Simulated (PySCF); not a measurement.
# C₃F₆O₃P₂Ru: NMR shieldings

What do calculations give for the NMR shieldings of C₃F₆O₃P₂Ru (`[O+]#[C-]->[Ru](<-[C-]#[O+])(<-[C-]#[O+])(<-[P](F)(F)F)<-[P](F)(F)F`)?

Computed with PySCF 2.14.0 and routines of our own; the level stands in each step. Atoms count from 0.

### 1 The system as given

15 atoms, charge 0, multiplicity 1; geometry from: GFN2-xTB.

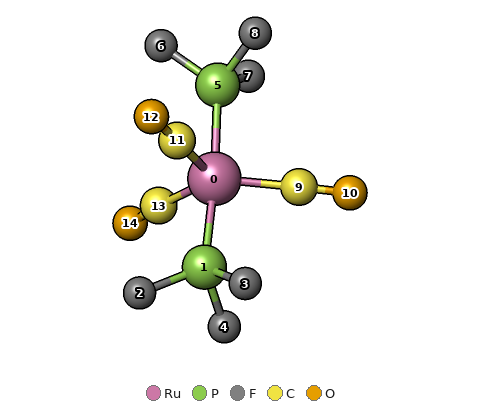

The starting geometry (ruthenium pink, phosphorus green, fluorine grey, carbon yellow, oxygen amber); sticks join atoms by distance alone.

### 2 Relaxing the molecule at PBE0-D3(BJ)/def2-SVP

The job: settings as JSON, then the geometry in Å.

```
{"job": {"xc": "PBE0", "basis": "def2-SVP", "d3": "d3bj", "grid": 1, "maxiter": 30, "shake": 0.03, "kind": "geom"}, "charge": 0, "multiplicity": 1}
Ru     0.062860    -0.072710     0.005150
P     -0.023580    -0.015220     2.200740
F     -1.409080     0.068820     3.020740
F      0.829670     1.117810     3.050240
F      0.579500    -1.227910     3.014430
P     -0.015670     0.013700    -2.230990
F     -1.317680    -0.010210    -3.065030
F      0.711990    -1.149190    -3.080310
F      0.657700     1.174310    -3.015900
C      1.926470    -0.019390     0.032380
O      3.051150    -0.029180     0.049290
C     -0.922380     1.693520     0.022090
O     -1.581860     2.719800    -0.001180
C     -1.022220    -1.655360     0.022380
O     -1.559640    -2.684890     0.019990
```

The run is started by

```console
> OMP_NUM_THREADS=1 python heavy_run.py task.json out
```

The driver reads the jobs from task.json and runs them one after another.

Output:

```text
step   0  E = -1714.80925604  max force = 0.119852
step   1  E = -1714.83930103  max force = 0.013769
step   2  E = -1714.84112372  max force = 0.008388
step   3  E = -1714.84136400  max force = 0.002007
step   4  E = -1714.84142549  max force = 0.001237
step   5  E = -1714.84146645  max force = 0.001716
step   6  E = -1714.84145909  max force = 0.001838
step   7  E = -1714.84150334  max force = 0.001744
step   8  E = -1714.84157737  max force = 0.001018
step   9  E = -1714.84160962  max force = 0.001294
step  10  E = -1714.84164611  max force = 0.000967
step  11  E = -1714.84169086  max force = 0.000414
step  12  E = -1714.84173612  max force = 0.000700
step  13  E = -1714.84178145  max force = 0.000795
step  14  E = -1714.84181194  max force = 0.000650
step  15  E = -1714.84183969  max force = 0.000397
step  16  E = -1714.84186315  max force = 0.000462
step  17  E = -1714.84188978  max force = 0.000558
step  18  E = -1714.84191979  max force = 0.000508
step  19  E = -1714.84195309  max force = 0.000313
step  20  E = -1714.84200317  max force = 0.000366
step  21  E = -1714.84206791  max force = 0.000521
step  22  E = -1714.84215931  max force = 0.000768
step  23  E = -1714.84228315  max force = 0.001004
step  24  E = -1714.84250478  max force = 0.001288
step  25  E = -1714.84300004  max force = 0.003148
step  26  E = -1714.84314387  max force = 0.001318
step  27  E = -1714.84328963  max force = 0.000877
step  28  E = -1714.84345866  max force = 0.002481
step  29  E = -1714.84356855  max force = 0.002166
step  30  E = -1714.84373421  max force = 0.001092
optimisation not converged
```

It took 23 min on 1 thread of AMD EPYC 7R32, shared host; peak memory 1.6 GiB.

Relaxation path:

| step | energy from step 0 (eV) | largest force component (eV/Å) |
| --- | --- | --- |
| 0 | 0.0000 | 6.1630 |
| 1 | -0.8176 | 0.7080 |
| 2 | -0.8672 | 0.4313 |
| 3 | -0.8737 | 0.1032 |
| 4 | -0.8754 | 0.0636 |
| 5 | -0.8765 | 0.0882 |
| 6 | -0.8763 | 0.0945 |
| 7 | -0.8775 | 0.0897 |
| 8 | -0.8795 | 0.0523 |
| 9 | -0.8804 | 0.0665 |
| 10 | -0.8814 | 0.0497 |
| 11 | -0.8826 | 0.0213 |
| 12 | -0.8838 | 0.0360 |
| 13 | -0.8851 | 0.0409 |
| 14 | -0.8859 | 0.0334 |
| 15 | -0.8866 | 0.0204 |
| 16 | -0.8873 | 0.0238 |
| 17 | -0.8880 | 0.0287 |
| 18 | -0.8888 | 0.0261 |
| 19 | -0.8897 | 0.0161 |
| 20 | -0.8911 | 0.0188 |
| 21 | -0.8929 | 0.0268 |
| 22 | -0.8953 | 0.0395 |
| 23 | -0.8987 | 0.0516 |
| 24 | -0.9047 | 0.0662 |
| 25 | -0.9182 | 0.1619 |
| 26 | -0.9221 | 0.0678 |
| 27 | -0.9261 | 0.0451 |
| 28 | -0.9307 | 0.1276 |
| 29 | -0.9337 | 0.1114 |
| 30 | -0.9382 | 0.0562 |

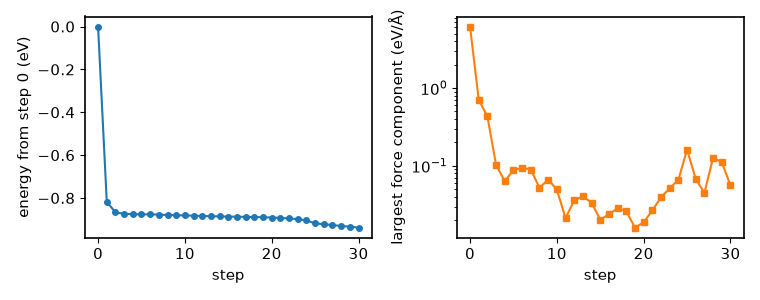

Energy and largest force along the relaxation.

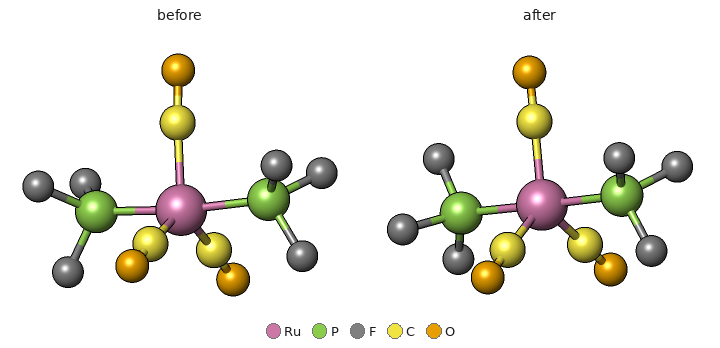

Before and after, at one scale.

Distances of close pairs at the start and the end, largest changes first:

| bond | before (Å) | after (Å) | change (Å) |
| --- | --- | --- | --- |
| Ru0–C11 | 2.023 | 1.934 | -0.088 |
| C11–O12 | 1.220 | 1.143 | -0.077 |
| P1–F3 | 1.653 | 1.579 | -0.074 |
| Ru0–C9 | 1.865 | 1.929 | +0.064 |
| P5–F7 | 1.613 | 1.578 | -0.036 |
| P1–F2 | 1.612 | 1.579 | -0.033 |
| Ru0–P1 | 2.198 | 2.231 | +0.033 |
| P5–F6 | 1.546 | 1.578 | +0.031 |

The final coordinates are the input of the step that follows.

The optimisation stopped before it met its thresholds, so this geometry is not quite a stationary point, and what follows inherits that.

| at the end point | value |
| --- | --- |
| point group (found at 0.08 Å tolerance) | C1 |
| rotational constants (GHz, main isotopes) | 0.629, 0.293, 0.289 |
| dipole moment (D) | 0.07 |

### 3 NMR shieldings: PBE0/pcSseg-1 Ru:us-x2c-TZVPall-2c P:us-pcSseg-1, spin–orbit

The job: settings as JSON, then the geometry in Å.

```
{"job": {"kind": "hnmr", "xc": "PBE0", "basis": {"default": "pcSseg-1", "Ru": "us-x2c-TZVPall-2c", "P": "us-pcSseg-1"}, "rel": "so"}, "charge": 0, "multiplicity": 1}
Ru    -0.005029    -0.005007     0.001238
P     -0.228232    -0.188314     2.213559
F     -1.259048     0.748778     2.957074
F      1.022351     0.074486     3.141454
F     -0.684524    -1.564418     2.837440
P      0.235033     0.214193    -2.206630
F     -1.051695     0.250387    -3.118923
F      1.052480    -0.872082    -3.006835
F      0.953393     1.500580    -2.770680
C      1.905766    -0.207659     0.167946
O      3.036449    -0.352818     0.264696
C     -0.869416     1.723613     0.080624
O     -1.392510     2.737964     0.149393
C     -1.068943    -1.590848    -0.253470
O     -1.678845    -2.544956    -0.412868
```

Level: PBE0/pcSseg-1 Ru:us-x2c-TZVPall-2c P:us-pcSseg-1 GIAO NMR shielding, X2C with spin-orbit coupling, screened-nuclear two-electron part, Gaussian nuclei, gas phase.

Output:

```text
spin-free SCF
coarse grid: 83792 points
cycle   1  E = -6149.2509527290  dE =  5.891e+00  |g| = 4.576e+00  |ddm| = 5.832e+00
cycle   2  E = -6103.6820403477  dE =  4.557e+01  |g| = 1.673e+01  |ddm| = 3.991e+01
cycle   3  E = -6147.5184651133  dE = -4.384e+01  |g| = 6.311e+00  |ddm| = 3.686e+01
cycle   4  E = -6150.8597896161  dE = -3.341e+00  |g| = 3.628e+00  |ddm| = 3.594e+00
cycle   5  E = -6152.8509564351  dE = -1.991e+00  |g| = 1.775e+00  |ddm| = 1.847e+00
cycle   6  E = -6153.3280138301  dE = -4.771e-01  |g| = 3.226e-01  |ddm| = 1.114e+00
cycle   7  E = -6153.3323800613  dE = -4.366e-03  |g| = 2.428e-01  |ddm| = 2.770e-01
cycle   8  E = -6153.3417293515  dE = -9.349e-03  |g| = 7.477e-02  |ddm| = 1.260e-01
cycle   9  E = -6153.3426477572  dE = -9.184e-04  |g| = 2.382e-02  |ddm| = 4.843e-02
cycle  10  E = -6153.3427234916  dE = -7.573e-05  |g| = 1.296e-02  |ddm| = 2.359e-02
cycle  11  E = -6153.3427511035  dE = -2.761e-05  |g| = 3.795e-03  |ddm| = 7.308e-03
cycle  12  E = -6153.3427535058  dE = -2.402e-06  |g| = 7.859e-04  |ddm| = 2.368e-03
final grid: 174952 points
cycle  13  E = -6153.3422740848  dE =  1.844e-07  |g| = 1.523e-03  |ddm| = 2.191e-03
cycle  14  E = -6153.3422726117  dE =  1.473e-06  |g| = 3.255e-03  |ddm| = 2.547e-03
cycle  15  E = -6153.3422744337  dE = -1.822e-06  |g| = 6.587e-04  |ddm| = 1.776e-03
cycle  16  E = -6153.3422744954  dE = -6.173e-08  |g| = 1.769e-04  |ddm| = 4.199e-04
cycle  17  E = -6153.3422745005  dE = -5.080e-09  |g| = 3.667e-05  |ddm| = 1.321e-04
converged SCF energy = -6153.3422745005
two-component SCF
cycle   1  E = -6153.0504927494  dE = -6.153e+03  |FDS-SDF| = 2.635e+01
cycle   2  E = -6153.6997036862  dE = -6.492e-01  |FDS-SDF| = 2.077e-01
cycle   3  E = -6153.7000307400  dE = -3.271e-04  |FDS-SDF| = 7.739e-03
cycle   4  E = -6153.7000491322  dE = -1.839e-05  |FDS-SDF| = 9.675e-03
cycle   5  E = -6153.7000579595  dE = -8.827e-06  |FDS-SDF| = 6.067e-03
cycle   6  E = -6153.7000665761  dE = -8.617e-06  |FDS-SDF| = 1.986e-03
cycle   7  E = -6153.7000684407  dE = -1.865e-06  |FDS-SDF| = 1.060e-03
cycle   8  E = -6153.7000687418  dE = -3.011e-07  |FDS-SDF| = 2.256e-04
cycle   9  E = -6153.7000687629  dE = -2.107e-08  |FDS-SDF| = 6.010e-05
converged, E = -6153.7000687629

Field gradients (au) and densities at the nuclei (bohr^-3)
atom        Vxx        Vyy        Vzz        centre      nuclear mean
  0 Ru    -1.4585    -1.5450     3.0035      99321.804      99007.276
  1 P      0.7000     0.7165    -1.4165       2189.553       2189.505
  2 F     -0.8856    -1.0892     1.9749        407.311        407.310
  3 F     -0.8823    -1.0923     1.9746        407.313        407.312
  4 F     -0.8803    -1.0901     1.9704        407.312        407.311
  5 P      0.7004     0.7170    -1.4174       2189.556       2189.507
  6 F     -0.8720    -1.0993     1.9713        407.312        407.311
  7 F     -0.8762    -1.0962     1.9724        407.311        407.310
  8 F     -0.8703    -1.1020     1.9723        407.313        407.312
  9 C      0.2851     0.4279    -0.7129        115.285        115.285
 10 O     -0.1305    -0.2268     0.3573        282.870        282.869
 11 C      0.2863     0.4288    -0.7151        115.289        115.289
 12 O     -0.1260    -0.2345     0.3605        282.872        282.871
 13 C      0.2910     0.4249    -0.7159        115.289        115.289
 14 O     -0.1135    -0.2314     0.3449        282.871        282.870
without picture change
  0 Ru                           3.0871                    183198.508

Core orbital energies (eV)
atom   shell        mean    spread
  0 Ru 1s       -21986.958   0.000
  0 Ru 2s        -3183.933   0.000
  0 Ru 3s         -571.592   0.000
  0 Ru 4s          -83.319   0.000
  0 Ru 5s          -21.667   0.000
  0 Ru 2p1/2     -2939.602   0.000
  0 Ru 2p3/2     -2808.921   0.071
  0 Ru 3p1/2      -476.540   0.000
  0 Ru 3p3/2      -454.070   0.180
  0 Ru 4p1/2       -54.456   0.000
  0 Ru 4p3/2       -50.980   0.323
  0 Ru 3d3/2      -286.092   0.155
  0 Ru 3d5/2      -281.803   0.202
  1 P  1s        -2112.867   0.000
  1 P  2s         -186.530   0.000
  1 P  3s          -28.481   0.000
  1 P  2p1/2      -135.488   0.000
  1 P  2p3/2      -134.573   0.101
  5 P  1s        -2112.902   0.000
  5 P  2s         -186.568   0.000
  5 P  3s          -28.556   0.000
  5 P  2p1/2      -135.526   0.000
  5 P  2p3/2      -134.611   0.101

vertical triplet (scalar unrestricted SCF): 3.774 eV

Shielding tensors (ppm)
atom      isotropic    diamagn.    paramagn.     s11        s22        s33       span
  0 Ru      950.76     4032.32    -3081.56     682.84    1077.20    1092.24     409.40
  1 P       158.32      948.08     -789.76      38.13      41.97     394.85     356.71
  2 F       170.21      470.05     -299.83      55.84     122.06     332.75     276.91
  3 F       168.83      470.03     -301.19      53.72     120.46     332.32     278.59
  4 F       169.41      469.98     -300.57      53.14     122.94     332.16     279.01
  5 P       158.60      948.11     -789.50      34.42      37.30     404.08     369.66
  6 F       167.70      469.63     -301.94      43.22     127.84     332.04     288.82
  7 F       169.62      469.61     -300.00      46.47     130.03     332.35     285.88
  8 F       166.52      469.64     -303.12      41.60     126.38     331.56     289.96
  9 C       -24.09      259.40     -283.49    -164.53    -163.92     256.18     420.70
 10 O      -109.44      402.60     -512.04    -373.29    -270.33     315.31     688.60
 11 C       -24.02      259.38     -283.40    -164.02    -163.43     255.39     419.41
 12 O      -110.61      402.57     -513.18    -372.68    -271.25     312.10     684.78
 13 C       -23.47      259.35     -282.83    -164.80    -164.36     258.75     423.55
 14 O      -106.87      402.60     -509.46    -370.01    -273.02     322.44     692.45
```

Wall time 16 min (1 thread of AMD EPYC 7R32, shared host); peak memory 3.1 GiB.

Key values:

| quantity | value |
| --- | --- |
| energy from spin-orbit coupling | -0.3578 Eh |

### 4 NMR shieldings: PBE0/pcSseg-1 Ru:us-x2c-TZVPall-2c P:us-pcSseg-1, spin-free

The job, as its differences from that of step 3:

```diff
@@ -1,2 +1,2 @@
-{"job": {"kind": "hnmr", "xc": "PBE0", "basis": {"default": "pcSseg-1", "Ru": "us-x2c-TZVPall-2c", "P": "us-pcSseg-1"}, "rel": "so"}, "charge": 0, "multiplicity": 1}
+{"job": {"kind": "hnmr", "xc": "PBE0", "basis": {"default": "pcSseg-1", "Ru": "us-x2c-TZVPall-2c", "P": "us-pcSseg-1"}, "rel": "sf"}, "charge": 0, "multiplicity": 1}
 Ru    -0.005029    -0.005007     0.001238
```

Method: PBE0/pcSseg-1 Ru:us-x2c-TZVPall-2c P:us-pcSseg-1 GIAO NMR shielding, spin-free X2C, Gaussian nuclei, gas phase.

Output:

```text
spin-free SCF
coarse grid: 83792 points
cycle   1  E = -6149.2509527290  dE =  5.891e+00  |g| = 4.576e+00  |ddm| = 5.832e+00
cycle   2  E = -6103.6820403477  dE =  4.557e+01  |g| = 1.673e+01  |ddm| = 3.991e+01
cycle   3  E = -6147.5184651133  dE = -4.384e+01  |g| = 6.311e+00  |ddm| = 3.686e+01
cycle   4  E = -6150.8597896161  dE = -3.341e+00  |g| = 3.628e+00  |ddm| = 3.594e+00
cycle   5  E = -6152.8509564351  dE = -1.991e+00  |g| = 1.775e+00  |ddm| = 1.847e+00
cycle   6  E = -6153.3280138301  dE = -4.771e-01  |g| = 3.226e-01  |ddm| = 1.114e+00
cycle   7  E = -6153.3323800613  dE = -4.366e-03  |g| = 2.428e-01  |ddm| = 2.770e-01
cycle   8  E = -6153.3417293515  dE = -9.349e-03  |g| = 7.477e-02  |ddm| = 1.260e-01
cycle   9  E = -6153.3426477572  dE = -9.184e-04  |g| = 2.382e-02  |ddm| = 4.843e-02
cycle  10  E = -6153.3427234916  dE = -7.573e-05  |g| = 1.296e-02  |ddm| = 2.359e-02
cycle  11  E = -6153.3427511035  dE = -2.761e-05  |g| = 3.795e-03  |ddm| = 7.308e-03
cycle  12  E = -6153.3427535058  dE = -2.402e-06  |g| = 7.859e-04  |ddm| = 2.368e-03
final grid: 174952 points
cycle  13  E = -6153.3422740848  dE =  1.844e-07  |g| = 1.523e-03  |ddm| = 2.191e-03
cycle  14  E = -6153.3422726117  dE =  1.473e-06  |g| = 3.255e-03  |ddm| = 2.547e-03
cycle  15  E = -6153.3422744337  dE = -1.822e-06  |g| = 6.587e-04  |ddm| = 1.776e-03
cycle  16  E = -6153.3422744954  dE = -6.173e-08  |g| = 1.769e-04  |ddm| = 4.199e-04
cycle  17  E = -6153.3422745005  dE = -5.080e-09  |g| = 3.667e-05  |ddm| = 1.321e-04
converged SCF energy = -6153.3422745005
check of the scalar solution
cycle   1  E = -6153.3422745005  dE = -6.153e+03  |FDS-SDF| = 3.147e+00
cycle   2  E = -6153.3429140048  dE = -6.395e-04  |FDS-SDF| = 3.110e-03
cycle   3  E = -6153.3429140045  dE =  2.910e-10  |FDS-SDF| = 9.346e-05
cycle   4  E = -6153.3429139983  dE =  6.190e-09  |FDS-SDF| = 2.212e-04
cycle   5  E = -6153.3429140056  dE = -7.340e-09  |FDS-SDF| = 4.603e-05
converged, E = -6153.3429140056

Field gradients (au) and densities at the nuclei (bohr^-3)
atom        Vxx        Vyy        Vzz        centre      nuclear mean
  0 Ru    -1.4590    -1.5456     3.0046      99286.802      98972.278
  1 P      0.7001     0.7165    -1.4166       2189.559       2189.510
  2 F     -0.8857    -1.0894     1.9751        407.311        407.310
  3 F     -0.8824    -1.0924     1.9748        407.313        407.312
  4 F     -0.8803    -1.0903     1.9706        407.312        407.311
  5 P      0.7005     0.7171    -1.4176       2189.561       2189.513
  6 F     -0.8721    -1.0994     1.9715        407.312        407.311
  7 F     -0.8763    -1.0963     1.9726        407.311        407.310
  8 F     -0.8704    -1.1021     1.9725        407.313        407.312
  9 C      0.2851     0.4279    -0.7130        115.285        115.285
 10 O     -0.1305    -0.2267     0.3572        282.870        282.869
 11 C      0.2863     0.4288    -0.7151        115.289        115.288
 12 O     -0.1260    -0.2344     0.3604        282.872        282.871
 13 C      0.2910     0.4249    -0.7159        115.288        115.288
 14 O     -0.1135    -0.2313     0.3448        282.870        282.870
without picture change
  0 Ru                           3.0892                    183202.527

Core orbital energies (eV)
atom   shell        mean    spread
  0 Ru 1s       -21987.710   0.000
  0 Ru 2s        -3184.080   0.000
  0 Ru 3s         -571.626   0.000
  0 Ru 4s          -83.325   0.000
  0 Ru 5s          -21.667   0.000
  0 Ru 2p        -2851.307   0.108
  0 Ru 3p         -461.366   0.276
  0 Ru 4p          -52.106   0.522
  0 Ru 3d         -283.531   0.225
  1 P  1s        -2112.868   0.000
  1 P  2s         -186.530   0.000
  1 P  3s          -28.480   0.000
  1 P  2p         -134.879   0.144
  5 P  1s        -2112.903   0.000
  5 P  2s         -186.568   0.000
  5 P  3s          -28.555   0.000
  5 P  2p         -134.916   0.145

Shielding tensors (ppm)
atom      isotropic    diamagn.    paramagn.     s11        s22        s33       span
  0 Ru      403.18     4313.81    -3910.63     151.11     521.54     536.88     385.77
  1 P       103.84      960.96     -857.12     -32.73     -29.20     373.45     406.18
  2 F       167.64      470.19     -302.55      52.57     118.74     331.61     279.03
  3 F       166.22      470.17     -303.94      50.39     117.11     331.17     280.78
  4 F       166.78      470.12     -303.34      49.77     119.51     331.05     281.27
  5 P       104.52      961.01     -856.48     -36.36     -32.78     382.71     419.07
  6 F       165.17      469.76     -304.59      39.24     125.14     331.12     291.88
  7 F       167.06      469.74     -302.68      42.50     127.31     331.37     288.87
  8 F       164.01      469.76     -305.76      37.63     123.83     330.56     292.94
  9 C       -35.71      258.83     -294.54    -182.16    -179.52     254.54     436.70
 10 O      -110.66      402.13     -512.80    -375.72    -271.77     315.50     691.23
 11 C       -35.54      258.81     -294.35    -181.60    -178.73     253.71     435.31
 12 O      -111.84      402.10     -513.95    -375.17    -272.66     312.29     687.46
 13 C       -35.06      258.77     -293.84    -182.55    -180.01     257.37     439.92
 14 O      -108.10      402.12     -510.23    -372.44    -274.55     322.68     695.12
```

Run time: 4.7 min. Hardware: 1 thread of AMD EPYC 7R32, shared host; peak memory 2.4 GiB.

### 5 Shieldings side by side

| run | Ru0 | P1 | P5 | C9 | C13 | C11 | F4 | time |
| --- | --- | --- | --- | --- | --- | --- | --- | --- |
| step 3, PBE0/pcSseg-1 Ru:us-x2c-TZVPall-2c P:us-pcSseg-1, spin–orbit | 950.8 | 158.3 | 158.6 | -24.1 | -23.5 | -24.0 | 169.4 | 16 min |
| step 4, PBE0/pcSseg-1 Ru:us-x2c-TZVPall-2c P:us-pcSseg-1, spin-free | 403.2 | 103.8 | 104.5 | -35.7 | -35.1 | -35.5 | 166.8 | 4.7 min |

### 6 Outcome

| quantity | value |
| --- | --- |
| point group | C1 |
| rotational constants (main isotopes) | 0.63, 0.29, 0.29 GHz |
| energy from spin-orbit coupling (step 3, PBE0/pcSseg-1 Ru:us-x2c-TZVPall-2c P:us-pcSseg-1, spin–orbit) | -0.3578 Eh |
| shieldings (step 3, PBE0/pcSseg-1 Ru:us-x2c-TZVPall-2c P:us-pcSseg-1, spin–orbit) | Ru0 950.8, P1 158.3, F2 170.2, F3 168.8, F4 169.4, P5 158.6, F6 167.7, F7 169.6, F8 166.5, C9 -24.1, O10 -109.4, C11 -24.0, O12 -110.6, C13 -23.5, O14 -106.9 ppm |
| shieldings (step 4, PBE0/pcSseg-1 Ru:us-x2c-TZVPall-2c P:us-pcSseg-1, spin-free) | Ru0 403.2, P1 103.8, F2 167.6, F3 166.2, F4 166.8, P5 104.5, F6 165.2, F7 167.1, F8 164.0, C9 -35.7, O10 -110.7, C11 -35.5, O12 -111.8, C13 -35.1, O14 -108.1 ppm |

The start was shaken at random, so part of the energy gained undoes that. Over 30 steps the energy fell by 0.938 eV; of the close pairs, Ru0–C11 changed most, 2.023 to 1.934 Å. A contracted two-component basis is stiff near heavy nuclei, so the absolute shieldings of the heavy atoms from it are rough. Ru0 moves most between the runs, by 548 ppm; the labels say what changes from run to run.
